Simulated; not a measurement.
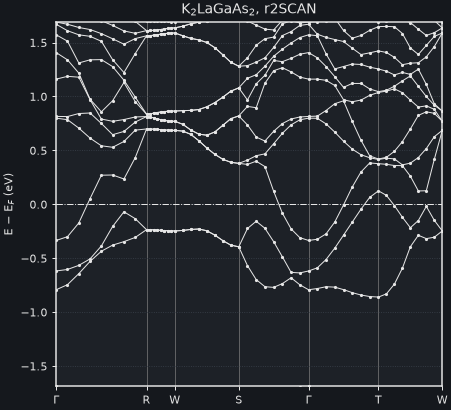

Band structure. Energies are counted from the Fermi level. The path runs straight from each named point to the next.

System: K2LaGaAs2, space group Ibam, 12 atoms in the cell.

DFT with r2SCAN, PAW plane waves, no spin polarisation, 6×6×5 k mesh.

Is there a gap at the Fermi level?

Answer. A metal: 2 bands cross the Fermi level along this path.

Which levels at W lie nearest to the Fermi level?

Answer. At W the nearest levels lie 0.25 eV below and 0.69 eV above the Fermi level.

The structure was built from a prototype or by substitution, so it need not be a known phase. The atoms aren't at rest in this cell (largest force 0.4 eV/Å), so the relaxed material can differ.

Timing: the run behind this (12 atoms in its input) took 9.5 min on one thread (processor not recorded). The program was a development build.
